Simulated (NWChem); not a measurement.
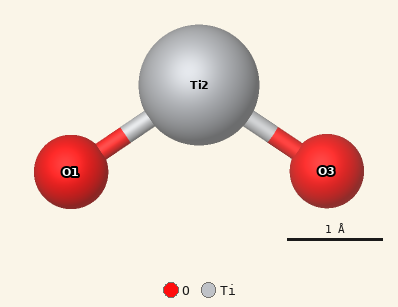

The structure (ball-and-stick view, seen on its broad side; atoms are numbered from 1 in the order of the input). Sticks mark near contacts.

## Single-point calculation, with input and output: TiO₂ (charge +1)

- system: TiO₂, charge +1, multiplicity 2
- method: BLYP/aug-cc-pVDZ, UKS (NWChem 7.3.0)

The run did not end well. The geometry is that of the parent species in another charge or spin state. The geometry comes from this level: PBE0-D4/def2-TZVP.

Input:
```
START geom
TITLE "O2Ti energy"
memory total 2200 mb
charge 1

GEOMETRY units angstroms noautosym nocenter noautoz
   O      0.921000     0.928800     0.444600
   Ti     0.135000    -0.492000     0.331600
   O     -1.056100    -0.436800    -0.776200
END

BASIS spherical bse
   * library aug-cc-pVDZ
END

DFT
   xc becke88 lyp
   mult 2
   grid fine
   convergence energy 1e-08
   iterations 100
   mulliken
   print low
END

TASK dft energy
```

Machine: 1 thread of AMD EPYC (Zen 5), 128 GiB of memory available, shared host.

Command:
```bash
nwchem geom.nw > geom.out
```

Output:
```
Northwest Computational Chemistry Package (NWChem) 7.3.0
             --------------------------------------------------------

           Job information
           ---------------

    nwchem branch   = 7.3.0
    use scalapack   = T
    input           = geom.nw
    prefix          = geom.
    data base       = ./geom.db
    status          = startup
    nproc           =        1

           Memory information
           ------------------

    heap     =     72089600 doubles =      550.0 Mbytes
    stack    =     72089597 doubles =      550.0 Mbytes
    global   =    144179200 doubles =     1100.0 Mbytes (distinct from heap & stack)
    total    =    288358397 doubles =     2200.0 Mbytes
    verify   = yes
    hardfail = no

           Directory information
           ---------------------

  0 permanent = .
  0 scratch   = .

                                NWChem Input Module
                                -------------------

                                    O2Ti energy
                                    -----------

 Scaling coordinates for geometry "geometry" by  1.889725989
 (inverse scale =  0.529177249)

                             Geometry "geometry" -> ""
                             -------------------------

 Output coordinates in angstroms (scale by  1.889725989 to convert to a.u.)

  No.       Tag          Charge          X              Y              Z
 ---- ---------------- ---------- -------------- -------------- --------------
    1 O                    8.0000     0.92100000     0.92880000     0.44460000
    2 Ti                  22.0000     0.13500000    -0.49200000     0.33160000
    3 O                    8.0000    -1.05610000    -0.43680000    -0.77620000

      Atomic Mass
      -----------

      O                 15.994910
      Ti                45.948000

 Effective nuclear repulsion energy (a.u.)     127.0099282098

            Nuclear Dipole moment (a.u.)
            ----------------------------
        X                 Y               Z
 ---------------- ---------------- ----------------
     3.5700703376   -13.0164326093     8.7728639294

            XYZ format geometry
            -------------------
     3
 geometry
 O                     0.92100000     0.92880000     0.44460000
 Ti                    0.13500000    -0.49200000     0.33160000
 O                    -1.05610000    -0.43680000    -0.77620000

 ==============================================================================
                                internuclear distances
 ------------------------------------------------------------------------------
       center one      |      center two      | atomic units |  angstroms
 ------------------------------------------------------------------------------
    2 Ti               |   1 O                |     3.07581  |     1.62765
    3 O                |   2 Ti               |     3.07566  |     1.62757
 ------------------------------------------------------------------------------
                         number of included internuclear distances:          2
 ==============================================================================

 ==============================================================================
                                 internuclear angles
 ------------------------------------------------------------------------------
        center 1       |       center 2       |       center 3       |  degrees
 ------------------------------------------------------------------------------
    1 O                |   2 Ti               |   3 O                |   111.78
 ------------------------------------------------------------------------------
                            number of included internuclear angles:          1
 ==============================================================================

 Summary of "ao basis" -> "" (spherical)
 ------------------------------------------------------------------------------
       Tag                 Description            Shells   Functions and Types
 ---------------- ------------------------------  ------  ---------------------
 *                        aug-cc-pVDZ                 on all atoms

                                 NWChem DFT Module
                                 -----------------

                                    O2Ti energy

                      Basis "ao basis" -> "ao basis" (spherical)
                      -----
  [basis functions not shown]

 Summary of "ao basis" -> "ao basis" (spherical)
 ------------------------------------------------------------------------------
       Tag                 Description            Shells   Functions and Types
 ---------------- ------------------------------  ------  ---------------------
 O                        aug-cc-pVDZ                9       23   4s3p2d
 Ti                       aug-cc-pVDZ               19       59   7s6p4d2f

  Caching 1-el integrals
   Time after variat. SCF:     30.6

     ---------------------------------------------
      Total Density - Mulliken Population Analysis
     ---------------------------------------------

    Atom       Charge   Shell Charges
 -----------   ------   -------------------------------------------------------
    1 O    8     8.78   2.00  0.97  0.98  0.04  3.15  1.64  0.00  0.01 -0.00
    2 Ti  22    19.43   2.00  1.99  2.30  0.03 -0.05 -0.02  0.00  6.00  5.91 -1.50  1.60  0.01 -0.00  1.13 -0.03  0.01  0.00  0.09 -0.02
    3 O    8     8.78   2.00  0.97  0.98  0.04  3.15  1.64  0.00  0.01 -0.00

     --------------------------------------------
      Spin Density - Mulliken Population Analysis
     --------------------------------------------

    Atom       Charge   Shell Charges
 -----------   ------   -------------------------------------------------------
    1 O    8     0.49   0.00  0.00  0.00  0.00  0.32  0.17  0.01  0.00 -0.00
    2 Ti  22     0.02   0.00  0.00  0.00  0.00 -0.00  0.00 -0.00  0.00  0.01 -0.14  0.15 -0.00  0.00  0.00  0.00 -0.01  0.00  0.01 -0.01
    3 O    8     0.49   0.00  0.00  0.00  0.00  0.32  0.17  0.01  0.00 -0.00
   Time prior to 1st pass:     30.6

           Memory utilization after 1st SCF pass:
           Heap Space remaining (MW):       37.31            37310120
          Stack Space remaining (MW):       72.09            72088604

   convergence    iter        energy       DeltaE   RMS-Dens  Diis-err    time
 ---------------- ----- ----------------- --------- --------- ---------  ------
 d= 0,ls=0.0,diis     1   -999.2698500594 -1.13D+03  4.83D-02  9.12D-01    63.5
                                                     4.59D-02  9.29D-01
 d= 0,ls=0.0,diis     2   -980.4481901319  1.88D+01  7.42D-02  3.88D+01    94.6
                                                     7.62D-02  3.65D+01
 d= 0,ls=0.0,diis     3   -997.6042357852 -1.72D+01  1.93D-02  6.88D+00   126.7
                                                     1.72D-02  6.51D+00
 d= 0,ls=0.0,diis     4   -997.3246194602  2.80D-01  1.72D-02  8.22D+00   157.6
                                                     1.67D-02  7.92D+00
 d= 0,ls=0.0,diis     5   -999.3525724495 -2.03D+00  2.79D-02  1.08D+00   188.6
                                                     2.39D-02  1.07D+00
 d= 0,ls=0.0,diis     6   -999.6475246832 -2.95D-01  4.79D-03  1.00D-01   219.9
                                                     6.70D-03  1.12D-01
 d= 0,ls=0.0,diis     7   -999.5861732991  6.14D-02  3.02D-03  2.26D-01   251.4
                                                     4.19D-03  2.42D-01
 d= 0,ls=0.0,diis     8   -999.6904941326 -1.04D-01  2.39D-04  1.05D-04   283.4
                                                     3.63D-04  1.23D-04
  Resetting Diis
 d= 0,ls=0.0,diis     9   -999.6905633283 -6.92D-05  1.07D-04  3.71D-05   315.3
                                                     9.13D-05  3.61D-05
 d= 0,ls=0.0,diis    10   -999.6905898910 -2.66D-05  1.87D-04  9.59D-06   346.7
                                                     1.56D-04  3.24D-06
```

Outcome:

```json
{"quantity": "outcome", "value": "stopped at the time limit"}
{"quantity": "wall time", "value": "5.8 min"}
{"quantity": "peak memory", "value": "0.16 GiB"}
```

Diagnosis:

The run was cut off by its time limit, so the output is incomplete.
